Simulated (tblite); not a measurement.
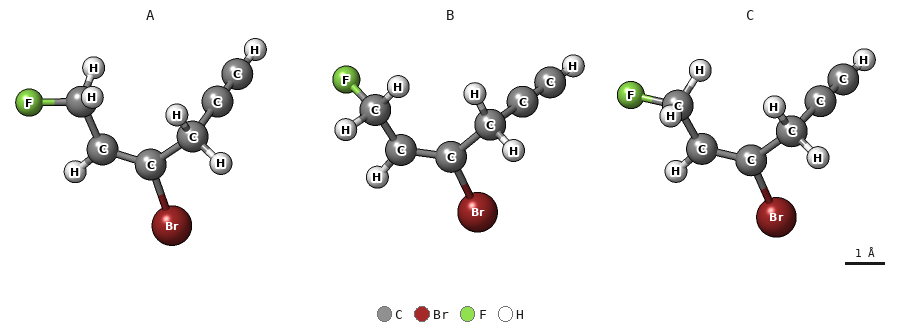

3 geometries from one relaxation of C₆H₆BrF, in shuffled order. The picture is a ball-and-stick view, seen at a tilt.

All numbers below come from GFN2-xTB geometry optimisation, gas phase (tblite). 

Put them in the order of the run, from the start to the converged end.

B, C, A. They are steps 0, 60, 115, at +24.5 kJ/mol, +1.69 kJ/mol relative to the last. Over 115 geometry steps the energy falls by 24.5 kJ/mol. An H atom moves most after the best rigid fit: 1.59 Å. By element the largest moves are H 1.59 Å, F 0.92 Å, C 0.49 Å, Br 0.45 Å. Among the contacts that change: C–C 1.458 → 1.496 Å, C–H 1.132 → 1.097 Å, C–C 1.480 → 1.453 Å, C–C 1.220 → 1.196 Å. Bond angles that change, for instance: C–C–H 117.8° → 111.3°, C–C–H 106.7° → 112.5°, C–C–H 115.8° → 121.0°. Groups turn about C–C by about 80°, C–C by about 30°. The run took 0.61 s on 1 thread of Arm Neoverse V2, on a shared host.
